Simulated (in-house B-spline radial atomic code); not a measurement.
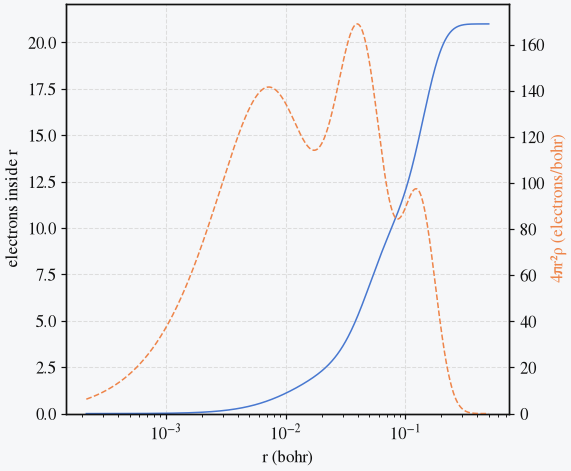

System: U⁷¹⁺ (Z = 92, 21 electrons), configuration [Ar] 3d3 (high spin). Method: scalar-relativistic (spin-free one-electron X2C) r2SCAN0, spin-polarised, spherical density, exact exchange averaged over the configuration, Fermi nucleus, basis-set limit; computed with an in-house B-spline radial code. Radial functions and radii carry no picture-change correction.

```
Z = 92
electrons = 21.0
configuration = [Ar] 3d3
hamiltonian = x2c
method = r2scan0
spin_polarised = True
nucleus = fermi
rms_radius = 5.8571
mass_number = 238
atomic_mass = 238.050786936
speed_of_light = 137.035999084
exact_exchange = averaged over the configuration
```

Launched within a batch that task.json describes:
```bash
python run_scf.py task.json out
```

The plot shows the number of electrons inside radius r (solid) and the radial density 4πr²ρ (dashed).

Describe it and give its main numbers.

The count levels off at 21 electrons. Half of them lie within 0.0826 bohr, 90 % within 0.183 bohr and 99 % within 0.262 bohr. The radial density has minima at 0.017 and 0.087 bohr, where the count stands at 2.0 and 10.8; these part the shells that the density resolves.

Run time: the calculation behind this needed 0.75 s of wall time on one thread (processor not recorded).
